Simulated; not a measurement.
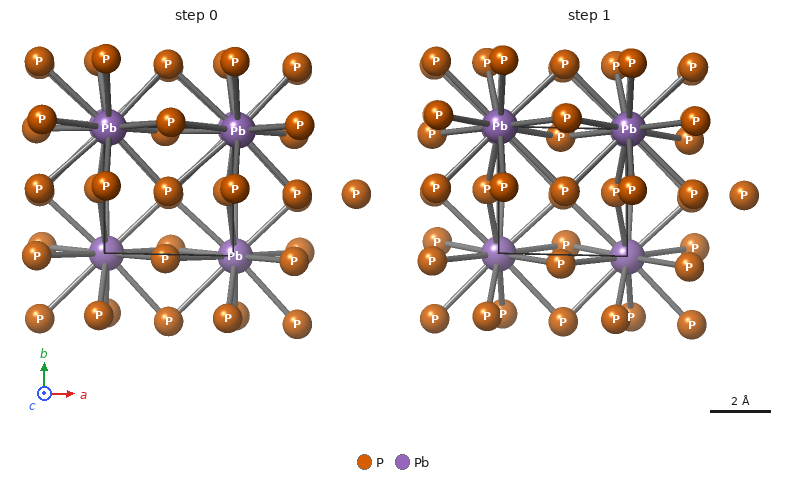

The structure of a crystal of P₃Pb (built on the Cu3Au (L1_2)_221 type) (coarse preliminary run) before (left) and after (right) a relaxation, at one scale.

A ball-and-stick model of the cell of the calculation, repeated 2 × 1 × 1 with one cell outlined, seen along the c axis.

The calculation used DFT PBE, scalar-relativistic, plane waves, PAW.

Input
```yaml
crystal:
  lattice:
    - [-4.342082024, 0.0291579679, 0.0481078418]
    - [0.0481078418, 0.014582757, -4.2830561663]
    - [0.0583159358, -8.5542390697, 0.0291655139]
  atoms:
    - { symbol: P, position: [0.9554331027, 0.5078215171, 0.757093741] }
    - { symbol: P, position: [1.0126160934, 0.5292206899, 0.2554064121] }
    - { symbol: P, position: [0.4971162002, 0.4729905366, 0.5067222062] }
    - { symbol: P, position: [0.4946469661, 0.496399916, 0.0059035181] }
    - { symbol: P, position: [0.4724900898, -0.0322490726, 0.752321394] }
    - { symbol: P, position: [0.5153188831, 0.0398840855, 0.2349620458] }
    - { symbol: Pb, position: [1.0151135114, 0.9988887216, 0.4976292961] }
    - { symbol: Pb, position: [1.0372651534, 0.9870436059, -0.0100386134] }
basis:
  ecutwfc: 420
kpoints:
  mp_grid: { grid: [6, 6, 4] }
hamiltonian:
  xc: pbe
scf:
  occupations: { method: gaussian, width: 0.1 }
output:
  forces: true
  stress: true
  eigenvalues: true
relax:
  adjacent_minimum: "off"
  f_tol: 0.015
  max_steps: 120
  cell: { stress_tol: 0.15 }
```

Command:
```bash
dft run input.yaml --threads 1 --pin off --max-ram 2560MiB --backend cpu --events-out ev --progress --plain --runs-dir out
```

### Describe what moved and what it gained.

The run was cut off at its time limit before the relaxation converged, so the last structure is only a point on the way. The energy falls by 0.691 eV per cell of the calculation in 1 geometry step. The largest force component goes from 0.74 to 1.4 eV/Å. The pressure goes from 0.10 to −0.35 GPa. The largest moves relative to the cell, 0.19 Å, are those of P1 and P5. P1 goes roughly along −a. By element the largest moves are P 0.19 Å, Pb 0.14 Å. The drawn cell changes as follows: a 4.342 → 4.335 Å (−0.2 %), b 4.283 → 4.277 Å (−0.2 %), c 8.554 → 8.613 Å (+0.7 %), α 90.4° → 90.5°, β 90.8° → 90.2°, γ 91.3° → 91.4°; the volume changes by +0.4 %. Among the contacts that change: P5–Pb8 2.796 → 3.005 Å, P4–Pb8 3.250 → 3.068 Å, P4–Pb8 (another image) 2.926 → 3.105 Å, P6–Pb8 3.119 → 2.961 Å. Among the angles between lasting bonds that change: Pb7–P6–Pb8 172.3° → 166.5°, Pb8–P4–Pb8 94.2° → 88.6°, Pb7–P1–Pb8 168.0° → 164.2°. The space group stays P1 (No. 1).

The PBE cell relaxation behind this (8 atoms in its input) was stopped at its time limit after 1.7 min of wall time on one thread of Intel Xeon Platinum 8488C (Sapphire Rapids), with a peak memory of 0.63 GiB. The host was shared, so the time is rough. The program was a development build.
